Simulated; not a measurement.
## SnO$_{2}$: geometry relaxation (part 1 of 3)

The run: geometry relaxation of SnO$_{2}$ (slab, 3 atoms in the cell). Method and program: DFT, PBE, dispersion d3bj, plane waves, PAW.

The run did not end well.

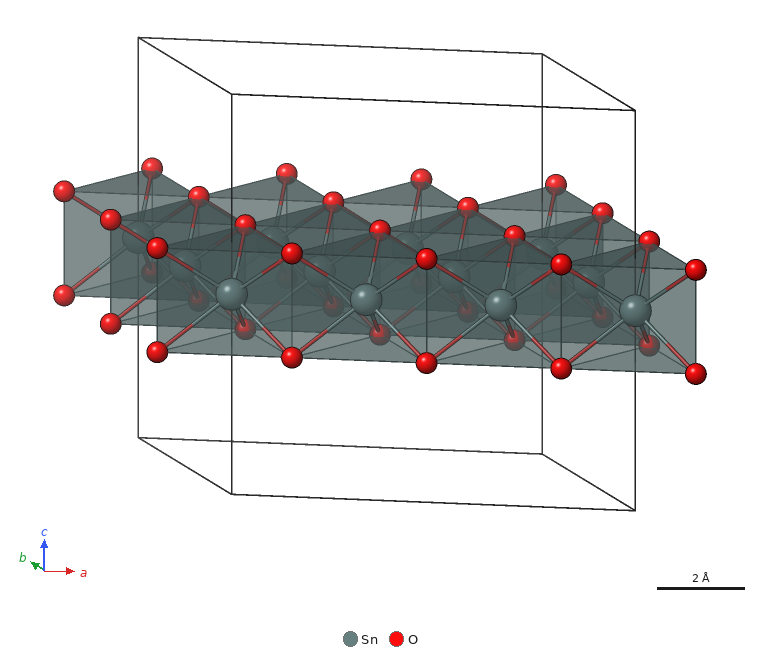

Figure 1. The structure as given in the input (polyhedral view of the 3 × 2 repeat of the cell, with the vacuum cut short, seen slightly off an axis; polyhedra are completed across the faces of the cell).

## The input
```yaml
crystal:
  lattice:
    - [3.1521772457, 0.0, 0.0]
    - [-1.5760886229, 2.6763387961, 0.0]
    - [0.0, 0.0, 32.0]
  atoms:
    - { symbol: Sn, position: [0.0, 0.0, 0.5] }
    - { symbol: O, position: [0.3333333333, 0.6666666667, 0.5384527395] }
    - { symbol: O, position: [0.3333333333, 0.6666666667, 0.4615472605] }
  periodic: [true, true, false]
  symmetry: { detect: false }
basis:
  ecutwfc: 420
  xc_grid: 4
kpoints:
  mp_grid: { grid: [12, 12, 1], shift: [0.5, 0.5, 0.0] }
hamiltonian:
  xc: pbe
  dispersion: d3bj
scf:
  occupations: { method: gaussian, width: 0.02 }
output:
  forces: true
  eigenvalues: true
  stress: true
relax:
  adjacent_minimum: "off"
  f_tol: 0.01
  max_steps: 40
```

Launch command:
```bash
dft run input.yaml --threads 1 --pin off --max-ram 2560MiB --backend cpu --events-out ev --progress --plain --runs-dir out
```

## The program's output
```
Warning: output.stress: scf.convergence.dr2_threshold = 1e-7 eV (the SCF's general default) is looser than the 3e-10 eV advised for a printed stress (1e-10 eV for each atom of the cell: 3). What an SCF threshold leaves in a stress goes as its square root, and in the free energy as the threshold itself, and one threshold admits the most on a small cell: of the crystals measured, under no hybrid functional and no lock of the moments, on runs that ended without the residual-converged pass, on stresses that held no estimate of that error, the worst erred by over 100 MPa in a component at 1e-7 eV an atom and by under 5 at 1e-10. Every solve of this run answers to scf.convergence.dr2_threshold, and the tensor of one is reported: a single SCF on the reported geometry and on this run's grids (its basis.xc_grid and basis.ecutrho_ratio typed), with scf.convergence.dr2_threshold at 3e-10 eV or tighter, prints it and tightens no other solve. Else set scf.convergence.dr2_threshold to 3e-10 eV or tighter. The threshold is an SCF's pass mark: one that does not reach it within its budget of iterations ends unconverged, or closes short of it on a stop that the run arms, and scf.convergence.dr2_threshold's page says what that costs each kind of run
the start keeps a symmetry that the run doesn't impose, so 3 atoms are moved at random by 1.00e-2 Å, to let the relaxation leave a saddle point. relax.escape_saddle: false keeps them in place
Engine: dft, x86_64-unknown-linux-gnu
Pseudopotentials: kind: paw
Pseudopotential: Sn, paw, valence charge 14, recommended cutoff 420 eV (normal), Sn.paw
Pseudopotential: O, paw, valence charge 6, recommended cutoff 420 eV (normal), O.paw
Functional definition: PBE
  parameter kappa = 0.804
  parameter beta = 0.06672455060314922
  exchange = pbe_x(kappa = kappa, mu = beta*pi^2/3)
  correlation = pbe_c(beta = beta)
Crystal: 3 atoms, lattice volume = 269.961 Å³
Basis set: ecut = 420 eV, 5251 PW (Γ), exchange–correlation on 96×96×864 points (64 copies of the dense FFT grid, shifted against one another)
Bands: 17, of which v1, the nominal top of the filled ones, is band 13 counted from 1 (12 counted from 0)
Symmetry: 1 space group operations
k-points: 72 of 144 (time reversal used)
Non-local potential: Sn, projectors of the file, l = 0: 2, l = 1: 2, l = 2: 2, l = 3: 2
Non-local potential: O, projectors of the file, l = 0: 2, l = 1: 2, l = 2: 1
PAW form: soft (Blöchl's): semilocal exchange-correlation on the pseudo side does not see the compensation charge
PAW one-centre angular grid: Sn, 590 points (default); XC on 64 Gauss nodes
PAW one-centre angular grid: O, 110 points (default); XC on 64 Gauss nodes
Initial density: superposition of atomic densities (neutral atoms: chi_scale 0, normalization atom), corrected by the library's trained network
Initial wavefunctions: pseudopotential atomic-orbital guess
Functional: x = pbe(κ = 0.804, μ = 0.2195149727645171), c = pbe(β = 0.06672455060314922)
SCF iter   1: F=—  HF=-7157.418260 eV  |F-HF|=—  |Δ(HF+E_count)|=         —  Δρ=2.40e-3  dr2=1.20e-2  ethr=1.77e-3  ⟨swp⟩=13.6  Hψ=11823  notcnv=0
preconditioner: auto → Resta (q_TF=auto, 1.847 Å⁻¹)  ε∞=1.4  [insulator: Δε(μ)=0.688 eV  Ē_g=18.530 eV  σ=0.020 eV  W_gap=1.00  n_scr=18 (ndim 8)  ℏωp=11.5 eV  f_vac=0.829  D(μ)=0.00/eV (n_scr^D=0)  ε∞_Penn≈1.4  vacuum switching on, ρ_ref=2.5e-2 e/Å³]
SCF iter   2: F=—  HF=-7157.415286 eV  |F-HF|=—  |Δ(HF+E_count)|=   2.97e-3  Δρ=1.40e-3  dr2=3.21e-3  ethr=4.63e-5  ⟨swp⟩=5.0  Hψ=4289  notcnv=0
SCF iter   3: F=—  HF=-7157.414641 eV  |F-HF|=—  |Δ(HF+E_count)|=   6.45e-4  Δρ=6.28e-4  dr2=9.00e-4  ethr=1.23e-5  ⟨swp⟩=3.7  Hψ=2564  notcnv=0  defer=2
SCF iter   4: F=—  HF=-7157.415000 eV  |F-HF|=—  |Δ(HF+E_count)|=   3.59e-4  Δρ=9.05e-4  dr2=4.21e-3  ethr=3.46e-6  ⟨swp⟩=3.8  Hψ=2925  notcnv=0
SCF iter   5: F=—  HF=-7157.414596 eV  |F-HF|=—  |Δ(HF+E_count)|=   4.04e-4  Δρ=2.91e-4  dr2=3.91e-4  ethr=3.46e-6  ⟨swp⟩=3.3  Hψ=2074  notcnv=0
SCF iter   6: F=—  HF=-7157.414560 eV  |F-HF|=—  |Δ(HF+E_count)|=   3.63e-5  Δρ=8.66e-5  dr2=3.29e-5  ethr=1.50e-6  ⟨swp⟩=2.5  Hψ=1880  notcnv=0
iter 7 did not close the SCF: its close was put off until two iterations running show no level that it waits for move by more than its bar (scf_convergence_deferred on its scf_iter line)
SCF iter   7: F=-7157.414563 eV  HF=-7157.414562 eV  |F-HF|=5.55e-7  |Δ(HF+E_count)|=   2.24e-6  Δρ=1.09e-5  dr2=2.06e-7  ethr=9.62e-9  ⟨swp⟩=12.8  Hψ=10641  notcnv=0
iter 8 did not close the SCF: its close was put off until two iterations running show no level that it waits for move by more than its bar (scf_convergence_deferred on its scf_iter line)
SCF iter   8: F=-7157.414563 eV  HF=-7157.414563 eV  |F-HF|=2.84e-8  |Δ(HF+E_count)|=   6.02e-7  Δρ=2.42e-6  dr2=1.75e-8  ethr=7.93e-10  ⟨swp⟩=7.0  Hψ=6448  notcnv=0
iter 9 did not close the SCF: its close was put off until two iterations running show no level that it waits for move by more than its bar (scf_convergence_deferred on its scf_iter line)
SCF iter   9: F=-7157.414563 eV  HF=-7157.414563 eV  |F-HF|=3.11e-9  |Δ(HF+E_count)|=   3.86e-8  Δρ=8.83e-7  dr2=3.46e-9  ethr=6.74e-11  ⟨swp⟩=4.6  Hψ=5334  notcnv=0
SCF iter  10: F=-7157.414563 eV  HF=-7157.414563 eV  |F-HF|=9.28e-11  |Δ(HF+E_count)|=  8.49e-10  Δρ=2.83e-7  dr2=1.89e-10  ethr=1.33e-11  ⟨swp⟩=2.6  Hψ=5028  notcnv=0
SCF 1 converged in 10 iterations: F = -7157.414563 eV  dr2 = 1.89e-10
  greatest PAW one-centre occupation: 0.994 electrons in one spin orbital (limit 2), on the Sn atom at site 0 (counted from 0), in its partial waves of l = 2
relax step   1: F+E_penalty+E_count = -7157.41456267 eV  Δ(F+E_penalty+E_count) = +0.000e0 eV  max|allowed force component| = 1.411e-1 eV/Å  Δτ_max = 0.0000 Å  (10 SCF iters, dr2 threshold 2.50e-6 eV, accepted)
Initial density: handed on by an earlier stage of this run
Initial wavefunctions: those handed on with the density
iter 1 solved again at ethr=3.59e-6 eV; its pass at ethr=3.10e-3 eV (dr2=9.34e-4 eV) is discarded
SCF iter   1: F=—  HF=-7157.415800 eV  |F-HF|=—  |Δ(HF+E_count)|=         —  Δρ=5.84e-4  dr2=9.38e-4  ethr=3.59e-6  ⟨swp⟩=3.0  Hψ=5632  notcnv=0
preconditioner: auto → Resta (q_TF=auto, 1.847 Å⁻¹)  ε∞=1.4  [insulator: Δε(μ)=0.676 eV  Ē_g=18.579 eV  σ=0.020 eV  W_gap=1.00  n_scr=18 (ndim 8)  ℏωp=11.5 eV  f_vac=0.828  D(μ)=0.00/eV (n_scr^D=0)  ε∞_Penn≈1.4  vacuum switching on, ρ_ref=2.5e-2 e/Å³]
SCF iter   2: F=—  HF=-7157.415625 eV  |F-HF|=—  |Δ(HF+E_count)|=   1.76e-4  Δρ=4.76e-4  dr2=9.26e-4  ethr=3.59e-6  ⟨swp⟩=4.1  Hψ=3127  notcnv=0  defer=1
SCF iter   3: F=—  HF=-7157.415637 eV  |F-HF|=—  |Δ(HF+E_count)|=   1.22e-5  Δρ=4.55e-4  dr2=1.15e-3  ethr=3.56e-6  ⟨swp⟩=3.6  Hψ=2261  notcnv=0
SCF iter   4: F=—  HF=-7157.415520 eV  |F-HF|=—  |Δ(HF+E_count)|=   1.17e-4  Δρ=1.29e-4  dr2=4.81e-5  ethr=3.56e-6  ⟨swp⟩=1.7  Hψ=1439  notcnv=0
SCF iter   5: F=—  HF=-7157.415516 eV  |F-HF|=—  |Δ(HF+E_count)|=   4.21e-6  Δρ=3.89e-5  dr2=1.58e-6  ethr=1.85e-7  ⟨swp⟩=3.3  Hψ=2232  notcnv=0
SCF iter   6: F=-7157.415516 eV  HF=-7157.415516 eV  |F-HF|=6.06e-8  |Δ(HF+E_count)|=   4.98e-7  Δρ=1.13e-5  dr2=1.93e-7  ethr=4.78e-9  ⟨swp⟩=13.2  Hψ=8339  notcnv=0
SCF 2 converged in 6 iterations: F = -7157.415516 eV  dr2 = 1.93e-7
relax step   2: F+E_penalty+E_count = -7157.41551601 eV  Δ(F+E_penalty+E_count) = -9.533e-4 eV  max|allowed force component| = 6.452e-2 eV/Å  Δτ_max = 0.0075 Å  (6 SCF iters, dr2 threshold 1.24e-6 eV, accepted)
SCF iter   1: F=—  HF=-7157.415775 eV  |F-HF|=—  |Δ(HF+E_count)|=         —  Δρ=1.89e-4  dr2=5.97e-5  ethr=4.24e-6  ⟨swp⟩=2.2  Hψ=3243  notcnv=0
preconditioner: auto → Resta (q_TF=auto, 1.847 Å⁻¹)  ε∞=1.4  [insulator: Δε(μ)=0.681 eV  Ē_g=18.567 eV  σ=0.020 eV  W_gap=1.00  n_scr=18 (ndim 8)  ℏωp=11.5 eV  f_vac=0.828  D(μ)=0.00/eV (n_scr^D=0)  ε∞_Penn≈1.4  vacuum switching on, ρ_ref=2.5e-2 e/Å³]
SCF iter   2: F=—  HF=-7157.415754 eV  |F-HF|=—  |Δ(HF+E_count)|=   2.07e-5  Δρ=8.69e-5  dr2=1.85e-5  ethr=2.30e-7  ⟨swp⟩=4.1  Hψ=3827  notcnv=0
SCF iter   3: F=—  HF=-7157.415753 eV  |F-HF|=—  |Δ(HF+E_count)|=   9.88e-7  Δρ=7.07e-5  dr2=2.09e-5  ethr=7.13e-8  ⟨swp⟩=3.3  Hψ=2146  notcnv=0
SCF iter   4: F=—  HF=-7157.415752 eV  |F-HF|=—  |Δ(HF+E_count)|=   9.55e-7  Δρ=4.91e-5  dr2=1.10e-5  ethr=7.13e-8  ⟨swp⟩=2.3  Hψ=1436  notcnv=0
SCF iter   5: F=—  HF=-7157.415751 eV  |F-HF|=—  |Δ(HF+E_count)|=   9.60e-7  Δρ=2.16e-5  dr2=1.66e-6  ethr=4.25e-8  ⟨swp⟩=1.4  Hψ=1326  notcnv=0
SCF iter   6: F=-7157.415751 eV  HF=-7157.415751 eV  |F-HF|=7.86e-9  |Δ(HF+E_count)|=   3.04e-8  Δρ=3.98e-6  dr2=2.20e-8  ethr=1.00e-9  ⟨swp⟩=9.2  Hψ=8287  notcnv=0
SCF 3 converged in 6 iterations: F = -7157.415751 eV  dr2 = 2.20e-8
relax step   3: F+E_penalty+E_count = -7157.41575118 eV  Δ(F+E_penalty+E_count) = -2.352e-4 eV  max|allowed force component| = 4.114e-2 eV/Å  Δτ_max = 0.0021 Å  (6 SCF iters, dr2 threshold 2.60e-7 eV, accepted)
SCF iter   1: F=—  HF=-7157.416029 eV  |F-HF|=—  |Δ(HF+E_count)|=         —  Δρ=5.51e-4  dr2=3.74e-4  ethr=1.90e-5  ⟨swp⟩=3.5  Hψ=3499  notcnv=0
preconditioner: auto → Resta (q_TF=auto, 1.847 Å⁻¹)  ε∞=1.4  [insulator: Δε(μ)=0.679 eV  Ē_g=18.572 eV  σ=0.020 eV  W_gap=1.00  n_scr=18 (ndim 8)  ℏωp=11.5 eV  f_vac=0.828  D(μ)=0.00/eV (n_scr^D=0)  ε∞_Penn≈1.4  vacuum switching on, ρ_ref=2.5e-2 e/Å³]
SCF iter   2: F=—  HF=-7157.415894 eV  |F-HF|=—  |Δ(HF+E_count)|=   1.35e-4  Δρ=2.43e-4  dr2=7.02e-5  ethr=1.44e-6  ⟨swp⟩=3.5  Hψ=2858  notcnv=0
SCF iter   3: F=—  HF=-7157.415913 eV  |F-HF|=—  |Δ(HF+E_count)|=   1.92e-5  Δρ=2.42e-4  dr2=3.12e-4  ethr=2.70e-7  ⟨swp⟩=4.0  Hψ=2957  notcnv=0
SCF iter   4: F=—  HF=-7157.415884 eV  |F-HF|=—  |Δ(HF+E_count)|=   2.97e-5  Δρ=9.31e-5  dr2=3.99e-5  ethr=2.70e-7  ⟨swp⟩=3.3  Hψ=2369  notcnv=0
SCF iter   5: F=—  HF=-7157.415879 eV  |F-HF|=—  |Δ(HF+E_count)|=   4.56e-6  Δρ=1.83e-5  dr2=7.45e-7  ethr=1.53e-7  ⟨swp⟩=2.2  Hψ=1788  notcnv=0
SCF iter   6: F=-7157.415879 eV  HF=-7157.415879 eV  |F-HF|=4.74e-9  |Δ(HF+E_count)|=   1.96e-8  Δρ=3.60e-6  dr2=1.98e-8  ethr=1.36e-9  ⟨swp⟩=12.8  Hψ=8371  notcnv=0
SCF 4 converged in 6 iterations: F = -7157.415879 eV  dr2 = 1.98e-8
relax step   4: F+E_penalty+E_count = -7157.41587898 eV  Δ(F+E_penalty+E_count) = -1.278e-4 eV  max|allowed force component| = 2.718e-2 eV/Å  Δτ_max = 0.0069 Å  (6 SCF iters, dr2 threshold 3.54e-7 eV, accepted)
SCF iter   1: F=—  HF=-7157.417013 eV  |F-HF|=—  |Δ(HF+E_count)|=         —  Δρ=1.18e-3  dr2=1.70e-3  ethr=6.74e-5  ⟨swp⟩=4.2  Hψ=3828  notcnv=0
preconditioner: auto → Resta (q_TF=auto, 1.847 Å⁻¹)  ε∞=1.4  [insulator: Δε(μ)=0.687 eV  Ē_g=18.569 eV  σ=0.020 eV  W_gap=1.00  n_scr=18 (ndim 8)  ℏωp=11.5 eV  f_vac=0.828  D(μ)=0.00/eV (n_scr^D=0)  ε∞_Penn≈1.4  vacuum switching on, ρ_ref=2.5e-2 e/Å³]
SCF iter   2: F=—  HF=-7157.416419 eV  |F-HF|=—  |Δ(HF+E_count)|=   5.94e-4  Δρ=5.17e-4  dr2=2.95e-4  ethr=6.55e-6  ⟨swp⟩=3.4  Hψ=2960  notcnv=0
SCF iter   3: F=—  HF=-7157.416405 eV  |F-HF|=—  |Δ(HF+E_count)|=   1.33e-5  Δρ=3.03e-4  dr2=4.93e-4  ethr=1.14e-6  ⟨swp⟩=3.8  Hψ=2697  notcnv=0
SCF iter   4: F=—  HF=-7157.416362 eV  |F-HF|=—  |Δ(HF+E_count)|=   4.35e-5  Δρ=1.33e-4  dr2=8.65e-5  ethr=1.14e-6  ⟨swp⟩=2.8  Hψ=1697  notcnv=0
SCF iter   5: F=—  HF=-7157.416353 eV  |F-HF|=—  |Δ(HF+E_count)|=   8.37e-6  Δρ=3.92e-5  dr2=5.03e-6  ethr=3.33e-7  ⟨swp⟩=2.2  Hψ=1871  notcnv=0
SCF iter   6: F=-7157.416353 eV  HF=-7157.416353 eV  |F-HF|=1.76e-7  |Δ(HF+E_count)|=   3.33e-7  Δρ=1.07e-5  dr2=2.35e-7  ethr=1.15e-9  ⟨swp⟩=10.9  Hψ=9818  notcnv=0
SCF 5 converged in 6 iterations: F = -7157.416353 eV  dr2 = 2.35e-7
relax step   5: F+E_penalty+E_count = -7157.41635298 eV  Δ(F+E_penalty+E_count) = -4.740e-4 eV  max|allowed force component| = 2.365e-2 eV/Å  Δτ_max = 0.0148 Å  (6 SCF iters, dr2 threshold 3.00e-7 eV, accepted)
```

The run behind this (3 atoms in its input) was stopped at its time limit after 3.2 min of wall time on one thread of AMD EPYC 9R45 (Zen 5), with a peak memory of 0.93 GiB. The host was shared with other jobs. The program was a development build.
